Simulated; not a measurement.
Geometry relaxation, with input and output: GdGa₂ (part 1 of 2)

GdGa₂ (P6/mmm, 3 atoms in the cell), computed with DFT PBEsol, scalar-relativistic, plane waves, PAW, spin-polarised.

The structure was built on a prototype by a generator; it need not be a known phase. Figures and captions count atoms from 1; the log counts them from 0 in places.

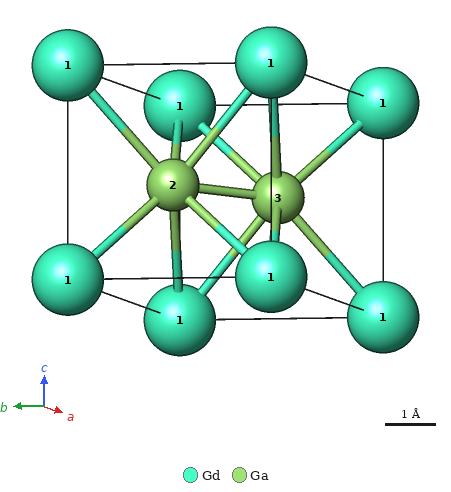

**Figure 1.** The starting structure (ball-and-stick view of the cell of the calculation, seen at an oblique angle; atoms are numbered from 1 in the order of the input).

Input
```yaml
crystal:
  lattice:
    - [4.09799965, 0.0, 0.0]
    - [-2.04899982, 3.5489718, 0.0]
    - [0.0, 0.0, 4.43715855]
  atoms:
    - { symbol: Gd, position: [0.0, 0.0, 0.0], spin: 7.76 }
    - { symbol: Ga, position: [0.3333333333, 0.6666666667, 0.5] }
    - { symbol: Ga, position: [0.6666666667, 0.3333333333, 0.5] }
basis:
  ecutwfc: 420
kpoints:
  mp_grid: { grid: [9, 9, 8] }
hamiltonian:
  xc: pbesol
scf:
  occupations: { method: gaussian, width: 0.05 }
  lower_state_search: "off"
output:
  forces: true
  stress: true
  eigenvalues: true
  populations: true
  hubbard: { sites: [{ species: Gd, l: f }] }
magnetization:
  spin_polarized: true
relax:
  adjacent_minimum: "off"
  f_tol: 0.005
  max_steps: 80
  cell: { stress_tol: 0.05 }
```

Machine: 8 threads of Arm Neoverse V2, 24 GiB of memory available, shared host.

Run as:
```bash
dft run input.yaml --threads 8 --pin off --max-ram 14336MiB --backend cpu --events-out ev --progress --plain --runs-dir out
```

The program's output
```
Gd: projections on atomic orbitals take those of the free atom [Kr 4d10] 4f7 5s2 5p6 5d1 6s2, of charge +0.00 (hamiltonian.pseudopotentials.projection_atoms); the dataset's partial waves leave at most 2.5e-4 of an orbital's norm unspanned inside its sphere
Engine: dft, aarch64-unknown-linux-gnu
Pseudopotentials: kind: paw
Pseudopotential: Gd, paw, valence charge 18, recommended cutoff 420 eV (normal), Gd.paw
Pseudopotential: Ga, paw, valence charge 13, recommended cutoff 420 eV (normal), Ga.paw
Functional definition: PBEsol
  exchange = pbesol_x
  correlation = pbesol_c
Crystal: 3 atoms, lattice volume = 64.533 Å³
Basis set: ecut = 420 eV, 1251 PW (Γ), exchange–correlation on 60×60×60 points (8 copies of the dense FFT grid, shifted against one another)
Bands: 32, of which v1, the nominal top of the filled ones, is band 22 counted from 1 (21 counted from 0)
Symmetry: 24 space group operations
Space group: P6/mmm (ITA 191), of the structure as read, at distance tolerance 4.0e-5 Å
Magnetic group: BNS 191.233 (UNI 1463), of the structure as read, at distance tolerance 4.0e-5 Å
k-points: 60 of 648
Non-local potential: Gd, projectors of the file, l = 0: 3, l = 1: 2, l = 2: 2, l = 3: 3
Non-local potential: Ga, projectors of the file, l = 0: 2, l = 1: 2, l = 2: 3, l = 3: 1
PAW form: soft (Blöchl's): semilocal exchange-correlation on the pseudo side does not see the compensation charge
PAW frozen core: Gd, regenerated for the run's functional, and the local potential with it (the file was generated under x = pbe(κ = 0.804, μ = 0.2195149727645171), c = pbe(β = 0.06672455060314922))
PAW frozen core: Ga, regenerated for the run's functional, and the local potential with it (the file was generated under x = pbe(κ = 0.804, μ = 0.2195149727645171), c = pbe(β = 0.06672455060314922))
PAW one-centre angular grid: Gd, 590 points (default); XC on 64 Gauss nodes
PAW one-centre angular grid: Ga, 590 points (default); XC on 64 Gauss nodes
Initial density: superposition of atomic densities (chi_scale 0.1, normalization cell, long waves kept (reshape's long-wave potential 0.00 eV rms))
Starting moments: Σ|m| = 7.76 μB on 1 of 3 sites
Initial wavefunctions: pseudopotential atomic-orbital guess
Functional: x = pbesol(κ = 0.804, μ = 0.12345679012345678), c = pbesol(β = 0.046)
SCF iter   1: F=—  HF=-16714.076932 eV  |F-HF|=—  |Δ(HF+E_count)|=         —  Δρ=1.90e-1 (↑1.54e-1 ↓1.90e-1)  dr2=1.79e0  dr2_m=1.71e1  M=7.614 μB ∫|m|=7.722 μB  β_m=1.00  ethr=3.10e-3  ⟨swp⟩=6.1  Hψ=16221  notcnv=0  defer=3
preconditioner: auto → Kerker (q_TF=auto, 2.560 Å⁻¹)  [metal: Δε(μ)=0.004 eV  Ē_g=12.926 eV  σ=0.050 eV  W_gap=0.05  n_scr=20 (ndim 8)  ℏωp=30.0 eV  f_vac=0.000  D(μ)=1.97/eV (n_scr^D=20)]
spin=Collinear: Kerker preconditioning applied to the charge; magnetization (m = ρ↑ − ρ↓) channel mixes plain (no charge-response kernel on spin).
SCF iter   2: F=—  HF=-16710.975309 eV  |F-HF|=—  |Δ(HF+E_count)|=    3.10e0  Δρ=1.84e-2 (↑1.62e-2 ↓1.84e-2)  dr2=5.94e-1  dr2_m=3.84e-2  M=7.044 μB ∫|m|=7.137 μB  β_m=0.30  ethr=3.10e-3  ⟨swp⟩=2.1  Hψ=8292  notcnv=0  defer=373
SCF iter   3: F=—  HF=-16713.970347 eV  |F-HF|=—  |Δ(HF+E_count)|=    3.00e0  Δρ=2.69e-2 (↑1.07e-2 ↓2.69e-2)  dr2=5.96e-1  dr2_m=8.56e-2  M=7.268 μB ∫|m|=7.381 μB  β_m=0.30  ethr=1.35e-3  ⟨swp⟩=2.9  Hψ=7730  notcnv=0  defer=378
SCF iter   4: F=—  HF=-16715.168135 eV  |F-HF|=—  |Δ(HF+E_count)|=    1.20e0  Δρ=1.74e-2 (↑5.70e-3 ↓1.74e-2)  dr2=2.42e-1  dr2_m=4.19e-2  M=7.250 μB ∫|m|=7.355 μB  β_m=0.30  ethr=1.35e-3  ⟨swp⟩=2.5  Hψ=6980  notcnv=0  defer=370
SCF iter   5: F=—  HF=-16715.760963 eV  |F-HF|=—  |Δ(HF+E_count)|=   5.93e-1  Δρ=6.47e-3 (↑6.33e-3 ↓6.47e-3)  dr2=1.84e-2  dr2_m=1.99e-2  M=7.213 μB ∫|m|=7.299 μB  β_m=0.30  ethr=5.51e-4  ⟨swp⟩=2.1  Hψ=7283  notcnv=0  defer=366
SCF iter   6: F=—  HF=-16716.048889 eV  |F-HF|=—  |Δ(HF+E_count)|=   2.88e-1  Δρ=4.75e-3 (↑4.75e-3 ↓3.62e-3)  dr2=5.57e-3  dr2_m=8.96e-3  M=7.195 μB ∫|m|=7.277 μB  β_m=0.30  ethr=4.18e-5  ⟨swp⟩=2.4  Hψ=6204  notcnv=0  defer=366
SCF iter   7: F=—  HF=-16716.187275 eV  |F-HF|=—  |Δ(HF+E_count)|=   1.38e-1  Δρ=2.73e-3 (↑2.73e-3 ↓2.39e-3)  dr2=4.55e-4  dr2_m=3.67e-3  M=7.182 μB ∫|m|=7.262 μB  β_m=0.30  ethr=1.27e-5  ⟨swp⟩=2.5  Hψ=7130  notcnv=0  defer=366
SCF iter   8: F=—  HF=-16716.258257 eV  |F-HF|=—  |Δ(HF+E_count)|=   7.10e-2  Δρ=2.07e-3 (↑1.97e-3 ↓2.07e-3)  dr2=2.60e-4  dr2_m=2.29e-3  M=7.176 μB ∫|m|=7.254 μB  β_m=0.30  ethr=1.03e-6  ⟨swp⟩=2.0  Hψ=7122  notcnv=0  defer=366
SCF iter   9: F=—  HF=-16716.294221 eV  |F-HF|=—  |Δ(HF+E_count)|=   3.60e-2  Δρ=1.87e-3 (↑1.31e-3 ↓1.87e-3)  dr2=2.63e-4  dr2_m=1.46e-3  M=7.172 μB ∫|m|=7.249 μB  β_m=0.30  ethr=5.91e-7  ⟨swp⟩=2.0  Hψ=6565  notcnv=0  defer=366
Mixer restart at iter 9: flushing history
spin-set hold released at iteration 9 (site moments contracting): the magnetisation degrees of freedom join the quasi-Newton model from the next iteration; the mixer history was flushed
SCF iter  10: F=—  HF=-16716.312290 eV  |F-HF|=—  |Δ(HF+E_count)|=   1.81e-2  Δρ=1.46e-3 (↑9.71e-4 ↓1.46e-3)  dr2=2.26e-4  dr2_m=8.45e-4  M=7.168 μB ∫|m|=7.243 μB  β_m=0.65  ethr=5.91e-7  ⟨swp⟩=2.0  Hψ=6530  notcnv=0  defer=366
SCF iter  11: F=—  HF=-16716.331120 eV  |F-HF|=—  |Δ(HF+E_count)|=   1.88e-2  Δρ=6.94e-4 (↑3.22e-4 ↓6.94e-4)  dr2=7.11e-4  dr2_m=2.60e-5  M=7.156 μB ∫|m|=7.227 μB  β_m=0.65  ethr=5.14e-7  ⟨swp⟩=2.1  Hψ=6665  notcnv=0  defer=366
SCF iter  12: F=—  HF=-16716.331052 eV  |F-HF|=—  |Δ(HF+E_count)|=   6.81e-5  Δρ=2.94e-4 (↑1.20e-4 ↓2.94e-4)  dr2=5.04e-5  dr2_m=1.30e-5  M=7.149 μB ∫|m|=7.219 μB  β_m=0.58  ethr=5.14e-7  ⟨swp⟩=2.0  Hψ=6630  notcnv=0  defer=362
SCF iter  13: F=—  HF=-16716.331001 eV  |F-HF|=—  |Δ(HF+E_count)|=   5.09e-5  Δρ=7.85e-5 (↑7.85e-5 ↓7.74e-5)  dr2=1.51e-5  dr2_m=1.54e-6  M=7.150 μB ∫|m|=7.219 μB  β_m=0.63  ethr=1.14e-7  ⟨swp⟩=2.0  Hψ=6712  notcnv=0  defer=362
SCF iter  14: F=—  HF=-16716.331004 eV  |F-HF|=—  |Δ(HF+E_count)|=   3.40e-6  Δρ=7.27e-5 (↑4.42e-5 ↓7.27e-5)  dr2=3.39e-6  dr2_m=1.05e-6  M=7.148 μB ∫|m|=7.217 μB  β_m=0.66  ethr=3.44e-8  ⟨swp⟩=2.0  Hψ=6104  notcnv=0  defer=362
SCF iter  15: F=—  HF=-16716.331006 eV  |F-HF|=—  |Δ(HF+E_count)|=   2.02e-6  Δρ=4.83e-5 (↑2.31e-5 ↓4.83e-5)  dr2=1.73e-6  dr2_m=3.96e-7  M=7.148 μB ∫|m|=7.216 μB  β_m=0.83  ethr=7.71e-9  ⟨swp⟩=2.0  Hψ=6104  notcnv=0  defer=362
SCF iter  16: F=—  HF=-16716.331007 eV  |F-HF|=—  |Δ(HF+E_count)|=   8.95e-7  Δρ=8.12e-6 (↑5.24e-6 ↓8.12e-6)  dr2=8.62e-8  dr2_m=1.44e-8  M=7.147 μB ∫|m|=7.215 μB  β_m=0.92  ethr=2.27e-10  ⟨swp⟩=9.1  Hψ=20829  notcnv=0
iter 17 did not close the SCF: its close was put off until two iterations running show no level that it waits for move by more than its bar (scf_convergence_deferred on its scf_iter line)
SCF iter  17: F=-16716.331007 eV  HF=-16716.331007 eV  |F-HF|=7.23e-9  |Δ(HF+E_count)|=   5.59e-8  Δρ=2.57e-6 (↑1.43e-6 ↓2.57e-6)  dr2=1.07e-8  dr2_m=4.29e-10  M=7.147 μB ∫|m|=7.215 μB  β_m=0.96  ethr=1.96e-10  ⟨swp⟩=4.5  Hψ=13289  notcnv=0
SCF iter  18: F=-16716.331007 eV  HF=-16716.331007 eV  |F-HF|=4.00e-11  |Δ(HF+E_count)|=   2.04e-9  Δρ=4.35e-7 (↑3.88e-7 ↓4.35e-7)  dr2=2.47e-10  dr2_m=6.38e-11  M=7.147 μB ∫|m|=7.215 μB  ethr=2.42e-11  ⟨swp⟩=1.4  Hψ=10448  notcnv=0
SCF 1 converged in 18 iterations: F = -16716.331007 eV  dr2 = 2.47e-10
  greatest PAW one-centre occupation: 0.998 electrons in one spin orbital (limit 2), on the Gd atom at site 0 (counted from 0), in its partial waves of l = 0
relax step   1: F+E_penalty+E_count = -16716.33100729 eV  Δ(F+E_penalty+E_count) = +0.000e0 eV  max|allowed force component| = 1.357e-16 eV/Å  Δτ_max = 0.0000 Å  P = -0.860 GPa  Ω = 64.533 Å³  (18 SCF iters, dr2 threshold 1.00e-7 eV, accepted)
Crystal: 3 atoms, lattice volume = 62.596 Å³
Basis set: ecut = 420 eV, 1191 PW (Γ), exchange–correlation on 60×60×60 points (8 copies of the dense FFT grid, shifted against one another)
Initial density: handed on by an earlier stage of this run
Starting moments: Σ|m| = 7.76 μB on 1 of 3 sites; this step starts from the density that it was given
Initial wavefunctions: those handed on with the density
iter 1 solved again at ethr=2.75e-5 eV; its pass at ethr=3.10e-3 eV (dr2=1.21e-2 eV) is discarded
SCF iter   1: F=—  HF=-16716.444551 eV  |F-HF|=—  |Δ(HF+E_count)|=         —  Δρ=8.93e-3 (↑7.02e-3 ↓8.93e-3)  dr2=1.24e-2  dr2_m=3.46e-2  M=7.141 μB ∫|m|=7.227 μB  β_m=0.30  ethr=2.75e-5  ⟨swp⟩=1.9  Hψ=24748  notcnv=0
preconditioner: auto → Kerker (q_TF=auto, 2.573 Å⁻¹)  [metal: Δε(μ)=0.039 eV  Ē_g=14.231 eV  σ=0.050 eV  W_gap=0.40  n_scr=20 (ndim 8)  ℏωp=30.4 eV  f_vac=0.000  D(μ)=0.87/eV (n_scr^D=2)]
spin=Collinear: Kerker preconditioning applied to the charge; magnetization (m = ρ↑ − ρ↓) channel mixes plain (no charge-response kernel on spin).
SCF iter   2: F=—  HF=-16716.450124 eV  |F-HF|=—  |Δ(HF+E_count)|=   5.57e-3  Δρ=6.11e-3 (↑5.22e-3 ↓6.11e-3)  dr2=7.06e-3  dr2_m=1.76e-2  M=7.135 μB ∫|m|=7.219 μB  β_m=0.62  ethr=2.75e-5  ⟨swp⟩=2.0  Hψ=5675  notcnv=0
SCF iter   3: F=—  HF=-16716.458233 eV  |F-HF|=—  |Δ(HF+E_count)|=   8.11e-3  Δρ=2.13e-3 (↑7.78e-4 ↓2.13e-3)  dr2=3.15e-3  dr2_m=6.30e-4  M=7.132 μB ∫|m|=7.218 μB  β_m=0.51  ethr=1.61e-5  ⟨swp⟩=2.5  Hψ=8089  notcnv=0
SCF iter   4: F=—  HF=-16716.456894 eV  |F-HF|=—  |Δ(HF+E_count)|=   1.34e-3  Δρ=2.43e-4 (↑2.14e-4 ↓2.43e-4)  dr2=2.09e-4  dr2_m=7.03e-6  M=7.125 μB ∫|m|=7.209 μB  β_m=0.61  ethr=7.15e-6  ⟨swp⟩=2.5  Hψ=7244  notcnv=0
SCF iter   5: F=—  HF=-16716.456875 eV  |F-HF|=—  |Δ(HF+E_count)|=   1.85e-5  Δρ=1.27e-4 (↑1.22e-4 ↓1.27e-4)  dr2=4.11e-5  dr2_m=2.30e-6  M=7.125 μB ∫|m|=7.208 μB  β_m=0.66  ethr=4.75e-7  ⟨swp⟩=2.7  Hψ=6847  notcnv=0
SCF iter   6: F=—  HF=-16716.456866 eV  |F-HF|=—  |Δ(HF+E_count)|=   8.59e-6  Δρ=3.59e-5 (↑2.77e-5 ↓3.59e-5)  dr2=5.12e-6  dr2_m=1.33e-7  M=7.125 μB ∫|m|=7.207 μB  β_m=0.80  ethr=9.35e-8  ⟨swp⟩=2.1  Hψ=6058  notcnv=0
SCF iter   7: F=—  HF=-16716.456865 eV  |F-HF|=—  |Δ(HF+E_count)|=   1.10e-6  Δρ=1.71e-5 (↑1.24e-5 ↓1.71e-5)  dr2=9.28e-7  dr2_m=1.42e-8  M=7.125 μB ∫|m|=7.207 μB  β_m=0.90  ethr=1.16e-8  ⟨swp⟩=2.0  Hψ=5958  notcnv=0
SCF iter   8: F=-16716.456865 eV  HF=-16716.456865 eV  |F-HF|=5.10e-8  |Δ(HF+E_count)|=   2.44e-7  Δρ=4.67e-6 (↑4.15e-6 ↓4.67e-6)  dr2=8.26e-8  dr2_m=3.74e-10  M=7.125 μB ∫|m|=7.207 μB  ethr=6.82e-10  ⟨swp⟩=7.5  Hψ=18860  notcnv=0
SCF 2 converged in 8 iterations: F = -16716.456865 eV  dr2 = 8.26e-8
relax step   2: F+E_penalty+E_count = -16716.45686510 eV  Δ(F+E_penalty+E_count) = -1.259e-1 eV  max|allowed force component| = 2.776e-16 eV/Å  Δτ_max = 0.0000 Å  P = +0.038 GPa  Ω = 62.596 Å³  energy of the carried Pulay correction = +4.803e-4 eV  (8 SCF iters, dr2 threshold 3.00e-7 eV, accepted)
Crystal: 3 atoms, lattice volume = 61.497 Å³
Basis set: ecut = 420 eV, 1183 PW (Γ), exchange–correlation on 60×60×60 points (8 copies of the dense FFT grid, shifted against one another)
iter 1 solved again at ethr=1.71e-5 eV; its pass at ethr=3.10e-3 eV (dr2=7.52e-3 eV) is discarded
SCF iter   1: F=—  HF=-16716.476230 eV  |F-HF|=—  |Δ(HF+E_count)|=         —  Δρ=5.91e-3 (↑5.12e-3 ↓5.91e-3)  dr2=7.78e-3  dr2_m=1.62e-2  M=7.124 μB ∫|m|=7.218 μB  β_m=0.30  ethr=1.71e-5  ⟨swp⟩=2.2  Hψ=25322  notcnv=0
preconditioner: auto → Resta (q_TF=auto, 2.580 Å⁻¹)  ε∞=5.6  [insulator: Δε(μ)=0.053 eV  Ē_g=14.311 eV  σ=0.050 eV  W_gap=0.52  n_scr=20 (ndim 8)  ℏωp=30.7 eV  f_vac=0.000  D(μ)=1.25/eV (n_scr^D=8)  ε∞_Penn≈5.6]
spin=Collinear: Resta preconditioning applied to the charge; magnetization (m = ρ↑ − ρ↓) channel mixes plain (no charge-response kernel on spin).
SCF iter   2: F=—  HF=-16716.478819 eV  |F-HF|=—  |Δ(HF+E_count)|=   2.59e-3  Δρ=4.23e-3 (↑3.71e-3 ↓4.23e-3)  dr2=4.09e-3  dr2_m=8.39e-3  M=7.121 μB ∫|m|=7.215 μB  β_m=0.65  ethr=1.71e-5  ⟨swp⟩=1.8  Hψ=4071  notcnv=0
SCF iter   3: F=—  HF=-16716.482315 eV  |F-HF|=—  |Δ(HF+E_count)|=   3.50e-3  Δρ=6.03e-4 (↑2.92e-4 ↓6.03e-4)  dr2=2.52e-4  dr2_m=5.84e-5  M=7.115 μB ∫|m|=7.211 μB  β_m=0.54  ethr=9.29e-6  ⟨swp⟩=2.0  Hψ=7410  notcnv=0
SCF iter   4: F=—  HF=-16716.482156 eV  |F-HF|=—  |Δ(HF+E_count)|=   1.59e-4  Δρ=1.85e-4 (↑1.85e-4 ↓1.14e-4)  dr2=1.59e-5  dr2_m=6.46e-6  M=7.113 μB ∫|m|=7.209 μB  β_m=0.73  ethr=5.73e-7  ⟨swp⟩=2.6  Hψ=8372  notcnv=0
SCF iter   5: F=—  HF=-16716.482168 eV  |F-HF|=—  |Δ(HF+E_count)|=   1.16e-5  Δρ=1.22e-4 (↑5.82e-5 ↓1.22e-4)  dr2=1.91e-5  dr2_m=1.61e-6  M=7.113 μB ∫|m|=7.209 μB  β_m=0.72  ethr=3.61e-8  ⟨swp⟩=2.5  Hψ=6783  notcnv=0
SCF iter   6: F=—  HF=-16716.482165 eV  |F-HF|=—  |Δ(HF+E_count)|=   3.20e-6  Δρ=2.96e-5 (↑1.55e-5 ↓2.96e-5)  dr2=1.51e-6  dr2_m=1.13e-7  M=7.112 μB ∫|m|=7.207 μB  β_m=0.70  ethr=3.61e-8  ⟨swp⟩=2.0  Hψ=6407  notcnv=0
iter 7 did not close the SCF: its close was put off until two iterations running show no level that it waits for move by more than its bar (scf_convergence_deferred on its scf_iter line)
SCF iter   7: F=-16716.482164 eV  HF=-16716.482164 eV  |F-HF|=7.46e-8  |Δ(HF+E_count)|=   3.19e-7  Δρ=1.17e-5 (↑7.84e-6 ↓1.17e-5)  dr2=2.31e-7  dr2_m=1.55e-8  M=7.112 μB ∫|m|=7.207 μB  β_m=0.85  ethr=6.82e-10  ⟨swp⟩=7.5  Hψ=19547  notcnv=0
iter 8 did not close the SCF: its close was put off until two iterations running show no level that it waits for move by more than its bar (scf_convergence_deferred on its scf_iter line)
SCF iter   8: F=-16716.482164 eV  HF=-16716.482164 eV  |F-HF|=3.00e-9  |Δ(HF+E_count)|=   2.15e-8  Δρ=2.07e-6 (↑1.61e-6 ↓2.07e-6)  dr2=8.34e-9  dr2_m=5.94e-10  M=7.112 μB ∫|m|=7.207 μB  β_m=0.91  ethr=5.25e-10  ⟨swp⟩=3.1  Hψ=14339  notcnv=0
SCF iter   9: F=-16716.482164 eV  HF=-16716.482164 eV  |F-HF|=3.71e-10  |Δ(HF+E_count)|=  3.02e-10  Δρ=6.77e-7 (↑5.12e-7 ↓6.77e-7)  dr2=7.49e-10  dr2_m=2.49e-11  M=7.112 μB ∫|m|=7.207 μB  ethr=1.89e-11  ⟨swp⟩=2.0  Hψ=12788  notcnv=0
SCF 3 converged in 9 iterations: F = -16716.482164 eV  dr2 = 7.49e-10
relax step   3: F+E_penalty+E_count = -16716.48216427 eV  Δ(F+E_penalty+E_count) = -2.530e-2 eV  max|allowed force component| = 1.110e-16 eV/Å  Δτ_max = 0.0000 Å  P = +0.487 GPa  Ω = 61.497 Å³  energy of the carried Pulay correction = +7.574e-4 eV  (9 SCF iters, dr2 threshold 3.00e-7 eV, accepted)
Crystal: 3 atoms, lattice volume = 61.793 Å³
iter 1 solved again at ethr=5.85e-7 eV; its pass at ethr=3.10e-3 eV (dr2=2.58e-4 eV) is discarded
SCF iter   1: F=—  HF=-16716.482573 eV  |F-HF|=—  |Δ(HF+E_count)|=         —  Δρ=9.20e-4 (↑4.85e-4 ↓9.20e-4)  dr2=1.59e-4  dr2_m=2.58e-4  M=7.109 μB ∫|m|=7.203 μB  β_m=0.30  ethr=5.85e-7  ⟨swp⟩=3.2  Hψ=20428  notcnv=0
preconditioner: auto → Kerker (q_TF=auto, 2.578 Å⁻¹)  [metal: Δε(μ)=0.027 eV  Ē_g=14.344 eV  σ=0.050 eV  W_gap=0.29  n_scr=20 (ndim 8)  ℏωp=30.6 eV  f_vac=0.000  D(μ)=1.19/eV (n_scr^D=8)]
spin=Collinear: Kerker preconditioning applied to the charge; magnetization (m = ρ↑ − ρ↓) channel mixes plain (no charge-response kernel on spin).
SCF iter   2: F=—  HF=-16716.482578 eV  |F-HF|=—  |Δ(HF+E_count)|=   5.75e-6  Δρ=5.42e-4 (↑3.99e-4 ↓5.42e-4)  dr2=3.53e-5  dr2_m=1.18e-4  M=7.111 μB ∫|m|=7.205 μB  β_m=0.48  ethr=3.61e-7  ⟨swp⟩=1.5  Hψ=5141  notcnv=0
SCF iter   3: F=—  HF=-16716.482614 eV  |F-HF|=—  |Δ(HF+E_count)|=   3.56e-5  Δρ=2.59e-4 (↑1.28e-4 ↓2.59e-4)  dr2=1.52e-5  dr2_m=1.96e-5  M=7.111 μB ∫|m|=7.206 μB  β_m=0.49  ethr=8.02e-8  ⟨swp⟩=2.0  Hψ=6454  notcnv=0
SCF iter   4: F=—  HF=-16716.482617 eV  |F-HF|=—  |Δ(HF+E_count)|=   3.37e-6  Δρ=2.69e-5 (↑2.69e-5 ↓2.63e-5)  dr2=9.31e-7  dr2_m=1.62e-7  M=7.113 μB ∫|m|=7.207 μB  β_m=0.61  ethr=3.45e-8  ⟨swp⟩=2.1  Hψ=6457  notcnv=0
SCF iter   5: F=-16716.482618 eV  HF=-16716.482618 eV  |F-HF|=9.95e-9  |Δ(HF+E_count)|=   5.36e-7  Δρ=1.61e-5 (↑1.43e-5 ↓1.61e-5)  dr2=2.37e-7  dr2_m=3.43e-8  M=7.113 μB ∫|m|=7.207 μB  ethr=6.82e-10  ⟨swp⟩=7.4  Hψ=19662  notcnv=0
SCF 4 converged in 5 iterations: F = -16716.482618 eV  dr2 = 2.37e-7
relax step   4: F+E_penalty+E_count = -16716.48261781 eV  Δ(F+E_penalty+E_count) = -4.535e-4 eV  max|allowed force component| = 1.974e-16 eV/Å  Δτ_max = 0.0000 Å  P = +0.080 GPa  Ω = 61.793 Å³  energy of the carried Pulay correction = +6.791e-4 eV  (5 SCF iters, dr2 threshold 3.00e-7 eV, accepted)
Crystal: 3 atoms, lattice volume = 61.846 Å³
iter 1 solved again at ethr=1.91e-8 eV; its pass at ethr=3.10e-3 eV (dr2=8.42e-6 eV) is discarded
```

Cost: the PBEsol cell relaxation behind this (3 atoms in its input) took 12 s (wall time) on 8 threads of Arm Neoverse V2. The machine was shared with other jobs. The program was a development build.
